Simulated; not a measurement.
# Single-point calculation of Al

- system: Al (P6/mmm, 3 atoms in the cell)
- method: DFT, PBE, plane waves, PAW, no spin polarisation

Figures and captions count atoms from 1; the log counts them from 0 in places.

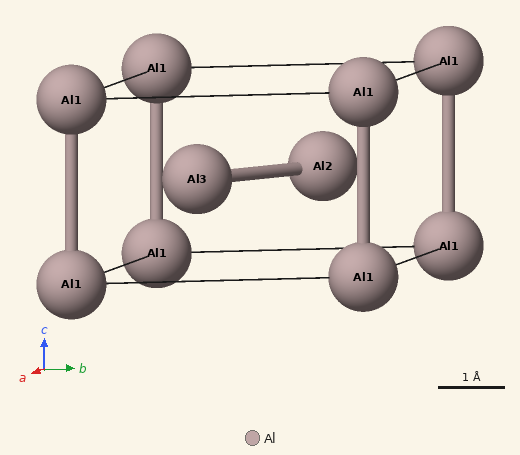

**Figure 1.** The input geometry (ball-and-stick view of the cell of the calculation, seen slightly off an axis; atoms are numbered from 1 in the order of the input).

**Input**
```yaml
crystal:
  lattice:
    - [4.5831925628, 0.0, 0.0]
    - [-2.2915962814, 3.9691611899, 0.0]
    - [0.0, 0.0, 2.8375362824]
  atoms:
    - { symbol: Al, position: [0.0, 0.0, 0.0] }
    - { symbol: Al, position: [0.3333333333, 0.6666666667, 0.5] }
    - { symbol: Al, position: [0.6666666667, 0.3333333333, 0.5] }
kpoints:
  mp_grid: { grid: [8, 8, 11] }
  band_path:
    path:
      - [0.0, 0.0, 0.0]
      - [0.5, 0.0, 0.0]
      - [0.3333333333, 0.3333333333, 0.0]
      - [0.0, 0.0, 0.0]
      - [0.0, 0.0, 0.5]
      - [0.5, 0.0, 0.5]
      - [0.3333333333, 0.3333333333, 0.5]
      - [0.0, 0.0, 0.5]
      - [0.5, 0.0, 0.5]
    npoints: 8
scf:
  occupations: { method: fermi_dirac, width: 0.08 }
  eigensolver: { kind: davidson }
hamiltonian:
  xc: pbe
  pseudopotentials: { kind: paw }
output:
  forces: true
  stress: true
  eigenvalues: true
  populations: true
  write_density: true
  write_potential: true
  elf: true
  volumetric_format: npy
basis:
  precision: f64
```

Machine: 1 thread of Intel Xeon @ 2.50GHz (Skylake/Cascade Lake), 128 GiB of memory available, shared host.

Launch command:
```bash
dft run input.yaml --threads 1 --pin off --max-ram 3072MiB --backend cpu --events-out ev --progress --plain --runs-dir out
```

**Output**
```
Engine: dft, x86_64-unknown-linux-gnu
Pseudopotentials: kind: paw
Pseudopotential: Al, paw, valence charge 3, recommended cutoff 420 eV (normal), Al.paw
Functional definition: PBE
  parameter kappa = 0.804
  parameter beta = 0.06672455060314922
  exchange = pbe_x(kappa = kappa, mu = beta*pi^2/3)
  correlation = pbe_c(beta = beta)
Crystal: 3 atoms, lattice volume = 51.619 Å³
Basis set: ecut = 420 eV, 987 PW (Γ), exchange–correlation on 64×64×40 points (8 copies of the dense FFT grid, shifted against one another)
Bands: 9, of which v1, the nominal top of the filled ones, is band 5 counted from 1 (4 counted from 0)
Symmetry: 24 space group operations
Space group: P6/mmm (ITA 191), of the structure as read, at distance tolerance 3.7e-5 Å
k-points: 60 of 704
Non-local potential: Al, projectors of the file, l = 0: 2, l = 1: 2, l = 2: 1
PAW form: soft (Blöchl's): semilocal exchange-correlation on the pseudo side does not see the compensation charge
PAW one-centre angular grid: Al, 110 points (default); XC on 64 Gauss nodes
Initial density: superposition of atomic densities (neutral atoms: chi_scale 0, normalization atom), corrected by the library's trained network
Initial wavefunctions: pseudopotential atomic-orbital guess
Functional: x = pbe(κ = 0.804, μ = 0.2195149727645171), c = pbe(β = 0.06672455060314922)
SCF iter   1: F=—  HF=-1612.163328 eV  |F-HF|=—  |Δ(HF+E_count)|=         —  Δρ=1.57e-3  dr2=1.53e-3  ethr=1.77e-3  ⟨swp⟩=10.2  Hψ=3417  notcnv=0
preconditioner: auto → none  [metal: Δε(μ)=0.008 eV  Ē_g=7.658 eV  σ=0.080 eV  W_gap=0.02  n_scr=6 (ndim 8)  ℏωp=15.5 eV  f_vac=0.000  D(μ)=1.60/eV (n_scr^D=8)  sad-step TF]
SCF iter   2: F=—  HF=-1612.163478 eV  |F-HF|=—  |Δ(HF+E_count)|=   1.50e-4  Δρ=9.67e-4  dr2=5.78e-4  ethr=1.70e-5  ⟨swp⟩=4.2  Hψ=1325  notcnv=0  defer=15
iter 3 solved again at ethr=3.09e-8 eV; its pass at ethr=6.42e-6 eV (dr2=2.78e-6 eV) is discarded
SCF iter   3: F=—  HF=-1612.163374 eV  |F-HF|=—  |Δ(HF+E_count)|=   1.04e-4  Δρ=3.60e-5  dr2=5.70e-7  ethr=3.09e-8  ⟨swp⟩=5.0  Hψ=2477  notcnv=0  defer=2
eigensolver tolerance schedule: the retry pair's looser diagonalisation over-reported the residual by 3.88 of it (diagonalisation noise at 3.97 of the residual, at the tolerance the schedule requests for it); recorded, not acted on — ethr = c·dr2/N_el stays at c = 1.0e-1
SCF iter   4: F=—  HF=-1612.163473 eV  |F-HF|=—  |Δ(HF+E_count)|=   9.90e-5  Δρ=1.01e-5  dr2=1.19e-7  ethr=6.33e-9  ⟨swp⟩=3.5  Hψ=1146  notcnv=0  defer=3
iter 5 did not close the SCF: its close was put off for the readings that it lacked (scf_convergence_deferred on its scf_iter line)
SCF iter   5: F=-1612.163473 eV  HF=-1612.163473 eV  |F-HF|=2.86e-8  |Δ(HF+E_count)|=   4.45e-8  Δρ=4.82e-6  dr2=3.62e-8  ethr=1.32e-9  ⟨swp⟩=3.6  Hψ=1185  notcnv=0  defer=2
SCF iter   6: F=-1612.163473 eV  HF=-1612.163473 eV  |F-HF|=1.73e-9  |Δ(HF+E_count)|=   1.22e-8  Δρ=1.31e-6  dr2=2.35e-9  ethr=4.02e-10  ⟨swp⟩=2.2  Hψ=860  notcnv=0  defer=2
the search or the solves at the SCF's close seem to have found levels that the self-consistency loop had missed (the run counts 3). By its estimate they hold under 1e-12 electrons; where the run keeps them, the occupations were computed again with them
SCF 1 converged in 6 iterations: F = -1612.163473 eV  dr2 = 2.35e-9
  Residual-converged pass: ⟨swp⟩=5.8  Hψ=1857  notcnv=0  max |occ|·‖R‖ = 1.0e-8 eV (tolerance 1.0e-8 eV)  dr2=1.52e-9  dr2_onsite=6.57e-11  max |Δocc| = 1.6e-8
  greatest PAW one-centre occupation: 0.466 electrons in one spin orbital (limit 2), on the Al atom at site 2 (counted from 0), in its partial waves of l = 0
NSCF: frozen V_eff on 65 k-points
SCF converged after 6 iterations
Free energy (F): -1612.163473 eV
Harris-Foulkes:  -1612.163473 eV  (|F-HF|=1.73e-9)
Internal energy: -1612.130730 eV  (E = F + TS)
E sigma→0 (E₀):  -1612.147101 eV
Entropy (-TS):   -0.032742 eV (-10.914 meV/atom)
Fermi energy:    7.510480 eV
--- Per-component energies (eV) ---
  E_band       = 28.901462
  E_kinetic    = 66.577515
  E_local      = 26.937169  (includes V_loc(G=0)·N_el)
  E_nonlocal   = 31.503571
  E_hartree    = 0.341211
  E_xc         = -118.459894
  E_vxc        = -85.858710  (∫ρ·V_xc dr)
  E_paw        = -1401.940202  (= ΣΔE_a)
  E_vpaw       = -10.940509  (= ΣTr[D̂ρ^β])
  E_aug_tail   = -0.000006  (compensation charges beyond the density's cutoff)
  E_ewald      = -217.090094
  E_smearing   = -0.032742  (= −TS)
  E_closure    = 0.000000  (closes the sum)
  Σ components = -1612.163473   (vs F -1612.163473, Δ=0.00e0)
--- Forces (eV/Å), atoms counted from 1 ---
  atom   1  Al     0.00000000     0.00000000     0.00000000
  atom   2  Al     0.00000000     0.00000000     0.00000000
  atom   3  Al     0.00000000    -0.00000000     0.00000000
  max |Σ_I F_I| component: 1.73e-18 eV/Å
--- Stress (GPa, compression-positive) ---
       -0.000918       0.000000       0.000000
       -0.000000      -0.000918       0.000000
        0.000000       0.000000      -0.002774
  P = ⅓ Tr σ = -0.0015 GPa (-0.015 kbar)
--- Band table (eV; the first three rows and the last of 60) ---
  k-point 0: bands = ["-3.3358", "5.4903", "5.4903", "5.5908", "5.5908", "6.2794", "6.3909", "13.7003", "14.6492"]
  k-point 1: bands = ["-3.1844", "5.6280", "5.6280", "5.7324", "5.7324", "6.4200", "6.5355", "11.2546", "17.2627"]
  k-point 2: bands = ["-2.7315", "6.0394", "6.0394", "6.1575", "6.1575", "6.8042", "6.9634", "8.6621", "17.0255"]
  k-point 59: bands = ["3.0064", "3.0943", "4.1489", "4.7344", "4.8571", "5.8983", "10.6268", "11.8500", "13.0657"]
--- Löwdin populations: 3 sites ---
  site symbol       q [e]
     0     Al      2.8609
     1     Al      3.0023
     2     Al      3.0023
  spilling = 0.014951 (of n_electrons = 9.000000)
```

**File populations.tsv**
```
# site	symbol	l	j	q
# orbitals = lowdin
# n_electrons = 9.000000
# spilling = 0.014951
0	Al	0_3S	-	0.999769
0	Al	1_3P	-	1.861088
1	Al	0_3S	-	0.957596
1	Al	1_3P	-	2.044698
2	Al	0_3S	-	0.957596
2	Al	1_3P	-	2.044698
```

**File rho_z.tsv**
```
# z_ang	rho[e/angstrom^3]
# format = dft-planar-average/11
# lattice	4.583192563	0.000000000	0.000000000
# lattice	-2.291596281	3.969161190	0.000000000
# lattice	0.000000000	0.000000000	2.837536282
# sites	3
# site	13	0.000000000	0.000000000	0.000000000
# site	13	0.000000000	2.646107460	1.418768141
# site	13	2.291596281	1.323053730	1.418768141
0.000000	1.503230e-1
0.141877	1.523655e-1
0.283754	1.583084e-1
0.425630	1.670319e-1
0.567507	1.762246e-1
0.709384	1.831034e-1
0.851261	1.860621e-1
0.993138	1.858752e-1
1.135015	1.845129e-1
1.276891	1.833987e-1
1.418768	1.830104e-1
1.560645	1.833987e-1
1.702522	1.845129e-1
1.844399	1.858752e-1
1.986275	1.860621e-1
2.128152	1.831034e-1
2.270029	1.762246e-1
2.411906	1.670319e-1
2.553783	1.583084e-1
2.695659	1.523655e-1
```

**File v_z.tsv**
```
# z_ang	v_es[eV]	v_tot[eV]
# format = dft-planar-average/11
# xc	pbe
# density_cutoff_ev	1680
# datasets	Al=:simpson_from_first_knot:soft
# lattice	4.583192563	0.000000000	0.000000000
# lattice	-2.291596281	3.969161190	0.000000000
# lattice	0.000000000	0.000000000	2.837536282
# sites	3
# site	13	0.000000000	0.000000000	0.000000000
# site	13	0.000000000	2.646107460	1.418768141
# site	13	2.291596281	1.323053730	1.418768141
0.000000	5.332388e0	-4.251477e0
0.141877	5.208402e0	-4.368598e0
0.283754	4.844195e0	-4.700206e0
0.425630	4.244207e0	-5.248195e0
0.567507	3.431098e0	-5.999859e0
0.709384	2.604010e0	-6.841861e0
0.851261	2.048008e0	-7.657130e0
0.993138	1.841192e0	-8.291719e0
1.135015	1.851971e0	-8.658736e0
1.276891	1.921633e0	-8.822121e0
1.418768	1.953629e0	-8.863976e0
1.560645	1.921633e0	-8.822121e0
1.702522	1.851971e0	-8.658736e0
1.844399	1.841192e0	-8.291719e0
1.986275	2.048008e0	-7.657130e0
2.128152	2.604010e0	-6.841861e0
2.270029	3.431098e0	-5.999859e0
2.411906	4.244207e0	-5.248195e0
2.553783	4.844195e0	-4.700206e0
2.695659	5.208402e0	-4.368598e0
```

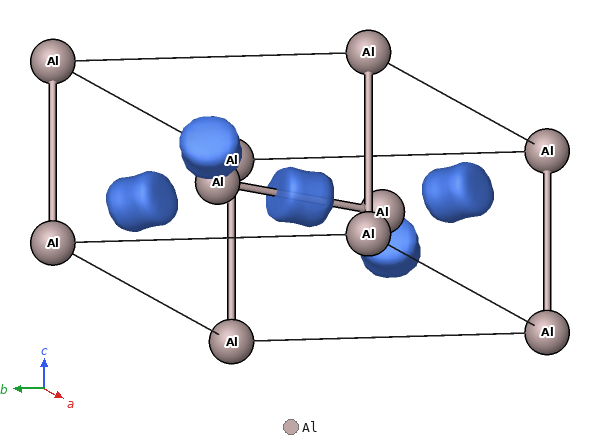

**Figure 2.** Isosurface of the electron localisation function at 0.7 (blue), seen at an oblique angle. Only the valence region is drawn (cores and ρ < 0.01 e/Å³ removed). Sticks mark near contacts. The outline is the cell set on symmetry axes. The ELF exceeds this value in three regions between bonded Al–Al atoms (shared pairs), counted in one cell of 3 atoms.  Values along the shortest contacts: Al–Al (2.65 Å): the ELF peaks at about 0.75 between the atoms (a shared electron pair). In a PAW calculation such maps are meaningful between the atoms, not at the nuclei.

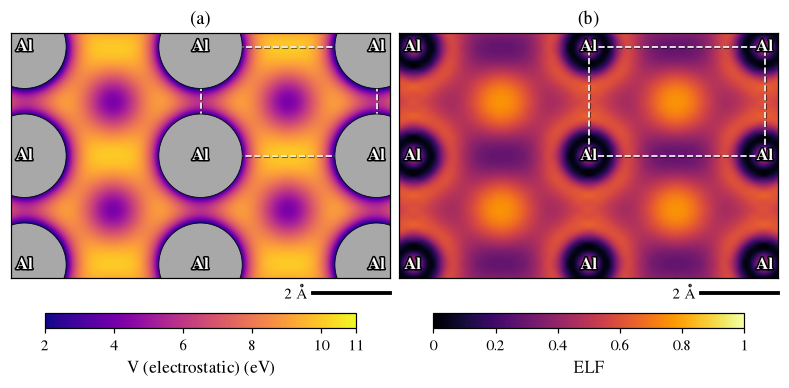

**Figure 3.** (a) electrostatic potential energy of an electron; (b) electron localisation function on the (010) plane of the conventional cell. Grey discs, where drawn, cover atomic cores. Atoms in the plane: Al. Al–Al (2.84 Å): the ELF is about 0.60 at the midpoint, which marks nearly free electrons, as in a simple metal. Outside the cores the potential energy rises away from the atoms and is highest about 1.9 Å from the nearest atoms; outside the discs it spans about 8 eV, and its zero is arbitrary.

**Key numbers**

| quantity | value |
| --- | --- |
| outcome | converged |
| space group (tolerance 0.01 Å) | P6/mmm (191) |
| electrons treated | 9 |
| free energy | −1612.1635 eV |
| Fermi energy | 7.510 eV |
| pressure | 0.00 GPa |
| largest force (length of the vector) | under 0.001 eV/Å |
| wall time | 3.4 s |
| peak memory | 0.43 GiB |

**Remarks**

Settings chosen away from the usual ones: scf.eigensolver.kind = "davidson", basis.precision = "f64".
